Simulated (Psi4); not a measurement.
C2H2P (charge −1): molecular dynamics (part 1 of 2)

The run: molecular dynamics of C2H2P, charge −1, SMILES C#C[PH-]. Method and program: SVWN-RPA/def2-SVP, RKS (Psi4 1.11).

The geometry comes from this level: GFN2-xTB.

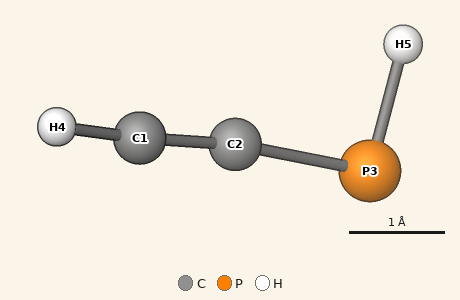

Figure 1. The input geometry (ball-and-stick view, seen at a tilt; atoms are numbered from 1 in the order of the input). Bond lengths as drawn: C–C 1.21 Å, C–H 1.05 Å, C–P 1.73 Å and H–P 1.38 Å.

### The input (run.py)
```python
import numpy as np
from ase.calculators.psi4 import Psi4
from ase.io import read
from ase import units
from ase.md.velocitydistribution import MaxwellBoltzmannDistribution, Stationary
from ase.md.verlet import VelocityVerlet

atoms = read('c2h2p.xyz')
calc = Psi4(atoms=atoms, method='svwn', basis='def2-SVP', memory='1600MB', num_threads=1, charge=-1, multiplicity=1, label='calc')
atoms.calc = calc

MaxwellBoltzmannDistribution(atoms, temperature_K=600.0, rng=np.random.default_rng(553))
Stationary(atoms)
dyn = VelocityVerlet(atoms, 1.0 * units.fs)
def show():
    ep, ek = atoms.get_potential_energy(), atoms.get_kinetic_energy()
    print(f'step {dyn.nsteps:3d}  Epot {ep:14.6f}  Ekin {ek:9.6f}  Etot {ep + ek:14.6f} eV  T {atoms.get_temperature():7.1f} K')
dyn.attach(show)
dyn.run(15)
```

### File c2h2p.xyz
```
5
C2H2P
C     -1.110730    -0.608500    -0.001080
C      0.025550    -0.199150     0.075260
P      1.691230     0.230500     0.271370
H     -2.112640    -0.917420    -0.100660
H      1.506590     1.494580    -0.244890
```

Command:
```bash
python run.py
```

### Log
```
gradient() will perform analytic gradient computation.

   => Loading Basis Set <=

    Name: DEF2-SVP
    Role: ORBITAL
    Keyword: BASIS

         ---------------------------------------------------------
                                   SCF
                              RKS Reference
                        1 Threads,   1525 MiB Core
         ---------------------------------------------------------

  ==> Geometry <==

    Molecular point group: c1
    Full point group: C1

    Geometry (in Angstrom), charge = -1, multiplicity = 1:

       Center              X                  Y                   Z               Mass
    ------------   -----------------  -----------------  -----------------  -----------------
         C           -1.802213756290    -0.516373653943    -0.304037209183    12.000000000000
         C           -0.716680713751    -0.165957201727     0.051389118384    12.000000000000
         P            1.036948945785     0.240818640318     0.128392645754    30.973761998420
         H           -2.882308453557    -0.756067486365    -0.472818980407     1.007825032230
         H            1.005518187117     1.479319037709    -0.464869737504     1.007825032230

  Running in c1 symmetry.

  Rotational constants: A =      7.88343  B =      0.17521  C =      0.17250 [cm^-1]
  Rotational constants: A = 236339.33390  B =   5252.71356  C =   5171.38732 [MHz]
  Nuclear repulsion =   72.688053297896175

  Charge       = -1
  Multiplicity = 1
  Electrons    = 30
  Nalpha       = 15
  Nbeta        = 15

  ==> Algorithm <==

  SCF Algorithm Type is DF.
  DIIS enabled.
  MOM disabled.
  Fractional occupation disabled.
  Guess Type is SAD.
  Energy threshold   = 1.00e-08
  Density threshold  = 1.00e-08
  Integral threshold = 1.00e-12

  ==> Primary Basis <==

  Basis Set: DEF2-SVP
    Blend: DEF2-SVP
    Number of shells: 26
    Number of basis functions: 56
    Number of Cartesian functions: 59
    Spherical Harmonics?: true
    Max angular momentum: 2

  ==> DFT Potential <==

   => LibXC <=

    Version 7.1.2

   => Composite Functional: SVWN <=

    Slater exchange
    Vosko, Wilk & Nusair (VWN5_RPA)

    Deriv               =              1
    GGA                 =          FALSE
    Meta                =          FALSE

    Exchange Hybrid     =          FALSE
    MP2 Hybrid          =          FALSE

   => Exchange Functionals <=

    1.0000         XC_LDA_X

   => Correlation Functionals <=

    1.0000   XC_LDA_C_VWN_RPA

   => LibXC Density Thresholds  <==

    XC_LDA_C_VWN_RPA:  1.00E-15
    XC_LDA_X:  1.00E-15

   => Molecular Quadrature <=

    Radial Scheme          =       TREUTLER
    Pruning Scheme         =           NONE
    Nuclear Scheme         =       TREUTLER

    Blocking Scheme        =         OCTREE
    BS radius alpha        =              1
    Pruning alpha          =              1
    Radial Points          =             75
    Spherical Points       =            302
    Total Points           =         107608
    Total Blocks           =            846
    Max Points             =            256
    Max Functions          =             55
    Weights Tolerance      =       1.00E-15

   => Loading Basis Set <=

    Name: (DEF2-SVP AUX)
    Role: JKFIT
    Keyword: DF_BASIS_SCF

  ==> Integral Setup <==

  DFHelper Memory: AOs need 0.009 GiB; user supplied 1.081 GiB.
  SCF_SUBTYPE=INCORE selected. In-core MEM_DF algorithm will be used.
  Using in-core AOs.

  ==> MemDFJK: Density-Fitted J/K Matrices <==

    J tasked:                   Yes
    K tasked:                    No
    wK tasked:                   No
    Memory [MiB]:              1106
    Algorithm:                 Core
    Schwarz Cutoff:           1E-12
    Mask sparsity (%):       1.4668
    Fitting Condition:        1E-10

   => Auxiliary Basis Set <=

  Basis Set: (DEF2-SVP AUX)
    Blend: DEF2-UNIVERSAL-JKFIT
    Number of shells: 100
    Number of basis functions: 314
    Number of Cartesian functions: 373
    Spherical Harmonics?: true
    Max angular momentum: 4

  Cached 100.0% of DFT collocation blocks in 0.037 [GiB].

  Minimum eigenvalue in the overlap matrix is 1.1736527666E-03.
  Reciprocal condition number of the overlap matrix is 2.8650976282E-04.
    Using symmetric orthogonalization.

  ==> Pre-Iterations <==

  SCF Guess: Superposition of Atomic Densities via on-the-fly atomic UHF (no occupation information).

   -------------------------
    Irrep   Nso     Nmo
   -------------------------
     A         56      56
   -------------------------
    Total      56      56
   -------------------------

  ==> Iterations <==

                           Total Energy        Delta E     RMS |[F,P]|

   @DF-RKS iter SAD:  -416.63886715734731   -4.16639e+02   0.00000e+00
   @DF-RKS iter   1:  -416.65407910897915   -1.52120e-02   1.50920e-02 DIIS/ADIIS
   @DF-RKS iter   2:  -415.49154892439458    1.16253e+00   2.72474e-02 DIIS/ADIIS
   @DF-RKS iter   3:  -417.10273412482343   -1.61119e+00   3.26204e-03 DIIS/ADIIS
   @DF-RKS iter   4:  -417.09794397736852    4.79015e-03   3.52341e-03 DIIS/ADIIS
   @DF-RKS iter   5:  -417.12198509631895   -2.40411e-02   2.02064e-03 DIIS/ADIIS
   @DF-RKS iter   6:  -417.12860553277500   -6.62044e-03   2.22096e-04 DIIS/ADIIS
   @DF-RKS iter   7:  -417.12869400400712   -8.84712e-05   3.93880e-05 DIIS
   @DF-RKS iter   8:  -417.12869732768183   -3.32367e-06   1.32424e-05 DIIS
   @DF-RKS iter   9:  -417.12869775766336   -4.29982e-07   1.43860e-06 DIIS
   @DF-RKS iter  10:  -417.12869776195504   -4.29168e-09   4.60169e-07 DIIS
   @DF-RKS iter  11:  -417.12869776257031   -6.15273e-10   7.00401e-08 DIIS
   @DF-RKS iter  12:  -417.12869776258003   -9.72022e-12   1.72683e-08 DIIS
   @DF-RKS iter  13:  -417.12869776258049   -4.54747e-13   4.52605e-09 DIIS
  Energy and wave function converged.

  ==> Post-Iterations <==

   Electrons on quadrature grid:
      Ntotal   =   30.0000131465 ; deviation = 1.315e-05

    Orbital Energies [Eh]
    ---------------------

    Doubly Occupied:

       1A    -75.716858     2A     -9.592081     3A     -9.578923
       4A     -6.017979     5A     -4.274653     6A     -4.270677
       7A     -4.265073     8A     -0.463841     9A     -0.345118
      10A     -0.268441    11A     -0.159647    12A     -0.079209
      13A     -0.072732    14A     -0.020463    15A      0.060498

    Virtual:

      16A      0.182598    17A      0.199616    18A      0.211599
      19A      0.253376    20A      0.278455    21A      0.402473
      22A      0.419517    23A      0.522019    24A      0.570637
      25A      0.614063    26A      0.622941    27A      0.699838
      28A      0.705326    29A      0.730221    30A      0.733317
      31A      0.744004    32A      0.800719    33A      0.819904
      34A      0.859768    35A      0.876025    36A      0.982388
      37A      1.051707    38A      1.118249    39A      1.214346
      40A      1.257477    41A      1.467189    42A      1.580516
      43A      1.667629    44A      1.697723    45A      1.717326
      46A      1.739520    47A      1.924969    48A      1.948505
      49A      2.084748    50A      2.098743    51A      2.162064
      52A      2.335999    53A      2.668067    54A      2.820061
      55A      2.925329    56A      3.646047

    Final Occupation by Irrep:
              A
    DOCC [    15 ]
    NA   [    15 ]
    NB   [    15 ]

  @DF-RKS Final Energy:  -417.12869776258049

   => Energetics <=

    Nuclear Repulsion Energy =             72.6880532978961753
    One-Electron Energy =                -726.4983117492436122
    Two-Electron Energy =                 270.2404323227630130
    DFT Exchange-Correlation Energy =     -33.5588716339961053
    Empirical Dispersion Energy =           0.0000000000000000
    VV10 Nonlocal Energy =                  0.0000000000000000
    Total Energy =                       -417.1286977625804866

Computation Completed

Properties will be evaluated at   0.000000,   0.000000,   0.000000 [a0]

Properties computed using the SCF density matrix

 Multipole Moments:

 ------------------------------------------------------------------------------------
     Multipole            Electronic (a.u.)      Nuclear  (a.u.)        Total (a.u.)
 ------------------------------------------------------------------------------------

 L = 1.  Multiply by 2.5417464519 to convert [e a0] to [Debye]
 Dipole X            :          2.2093106           -2.7135010           -0.5041904
 Dipole Y            :         -0.4053049            0.4564558            0.0511509
 Dipole Z            :          0.8353464           -0.9971850           -0.1618386
 Magnitude           :                                                    0.5319926

 ------------------------------------------------------------------------------------

	total time  =          1 seconds =       0.02 minutes

         ------------------------------------------------------------
                                   SCF GRAD
         ------------------------------------------------------------

  ==> Geometry <==

    Molecular point group: c1
    Full point group: C1

    Geometry (in Angstrom), charge = -1, multiplicity = 1:

       Center              X                  Y                   Z               Mass
    ------------   -----------------  -----------------  -----------------  -----------------
         C           -1.802213756290    -0.516373653943    -0.304037209183    12.000000000000
         C           -0.716680713751    -0.165957201727     0.051389118384    12.000000000000
         P            1.036948945785     0.240818640318     0.128392645754    30.973761998420
         H           -2.882308453557    -0.756067486365    -0.472818980407     1.007825032230
         H            1.005518187117     1.479319037709    -0.464869737504     1.007825032230

  Nuclear repulsion =   72.688053297896175

  ==> Basis Set <==

  Basis Set: DEF2-SVP
    Blend: DEF2-SVP
    Number of shells: 26
    Number of basis functions: 56
    Number of Cartesian functions: 59
    Spherical Harmonics?: true
    Max angular momentum: 2

  ==> DFJKGrad: Density-Fitted SCF Gradients <==
```

Cost: the Psi4 run behind this (5 atoms in its input) took 29 s of wall time on one thread of AMD EPYC 9R45 (Zen 5). The host was shared with other jobs, which can slow a run.
